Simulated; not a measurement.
CH₈N₂Si

The calculation's input:

```
crystal:
  periodic: [false, false, false]
  atoms:
    - { symbol: Si, position_ang: [0.0, 0.0, 0.0] }
    - { symbol: H, position_ang: [0.0, 0.0, 1.46] }
    - { symbol: "N", position_ang: [1.7163, 0.0, -0.6061] }
    - { symbol: H, position_ang: [2.2145, -0.918, -0.7868] }
    - { symbol: H, position_ang: [2.2175, 0.918, -0.7783] }
    - { symbol: C, position_ang: [-0.8808, 1.5259, -0.6227] }
    - { symbol: H, position_ang: [-1.9334, 1.2723, -0.8671] }
    - { symbol: H, position_ang: [-0.8624, 2.3106, 0.1622] }
    - { symbol: H, position_ang: [-0.3704, 1.9025, -1.5336] }
    - { symbol: "N", position_ang: [-0.8572, -1.4851, -0.6061] }
    - { symbol: H, position_ang: [-1.3922, -2.1014, 0.0704] }
    - { symbol: H, position_ang: [-0.8219, -1.7344, -1.6357] }
basis:
  gaussian: { orbitals: "6-31G" }
hamiltonian:
  xc: { name: BHLYP }
relax:
  f_tol: 0.02
  max_steps: 40
output:
  orbitals: {}
```

Launched as:

```sh
dft run input.yaml --threads 1 --pin off --max-ram 2048MiB --backend cpu --events-out ev --progress --plain --runs-dir out
```

The fields are those of the run's last geometry, not of the input's.

Method: RKS BHLYP/6-31G.

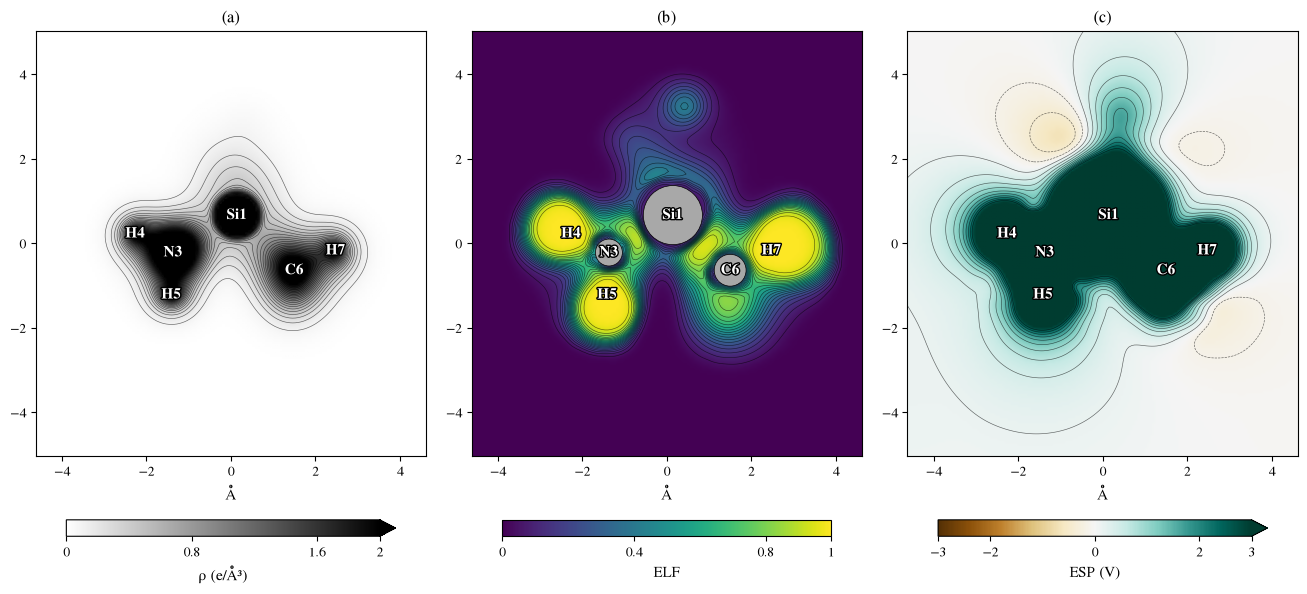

Figure 1. (a) electron density; (b) ELF; (c) electrostatic potential on the plane of atoms H4, N3 and H5. Grey discs cover the atomic cores in the ELF map.

Describe what can be read from this map.

Answer. The section cuts through Si, N, H and C sites. Si–N (1.75 Å): ρ at the midpoint is about 0.89 e/Å³; the ELF peaks at about 0.90 between the atoms; a polar covalent bond. C–Si (1.89 Å): ρ is about 0.83 e/Å³ halfway; the ELF peaks at about 0.95 between the atoms (a shared electron pair). N–H (1.00 Å): the density is about 2.7 e/Å³ at the midpoint; the ELF climbs to about 1 towards the hydrogen, as it does in any bond to H; an ordinary covalent bond to hydrogen. C–H (1.09 Å): ρ at the midpoint is about 1.8 e/Å³; the ELF climbs to about 1 towards the hydrogen: a covalent bond by its length. In this plane, outside the dense part of the molecule, the potential is most negative (−0.7 V) near N10, which lies off the plane.

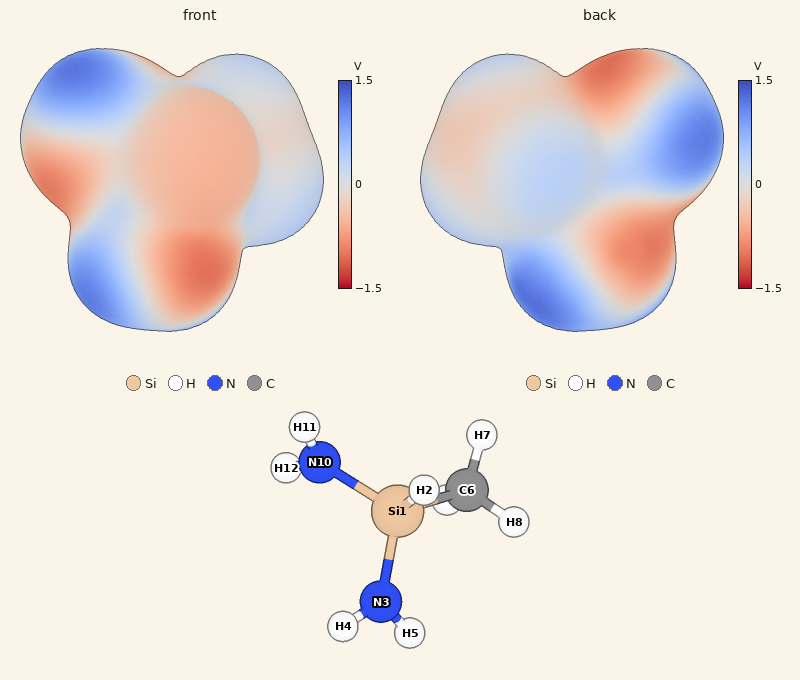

Figure 2. The electrostatic potential painted on the density surface at 0.001 e/bohr³, seen from the front and from behind; the colour scale runs from red (negative) to blue (positive). The bare structure is drawn below in the same view.

Describe the electrostatic potential map.

Answer. The most negative region (about −1.0 V) lies over N3 and N10, the most positive (about +1.2 V) over H5, H11 and H12.

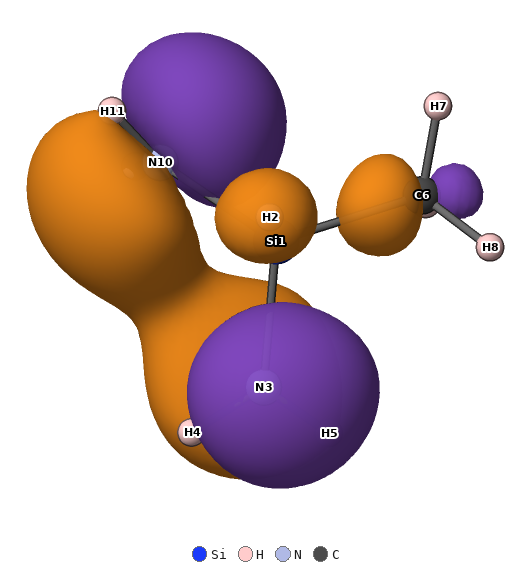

Figure 3. The HOMO−1 at ±0.08 Å⁻³ᐟ² (orange and purple are the two phases), seen across its widest extent.

What is the character of this orbital?

Answer. By Hirshfeld shares it lies mainly on N3 (about 40 %) and N10 (about 35 %); largely a combination of lone pairs on N3 and N10. Its energy is −8.29 eV.

Run time: the BHLYP/6-31G relaxation behind this (12 atoms in its input) took 39 s of wall time on one thread of Arm Neoverse V2, with a peak memory of 0.13 GiB. The host was shared, so the time is rough. The program was a development build.
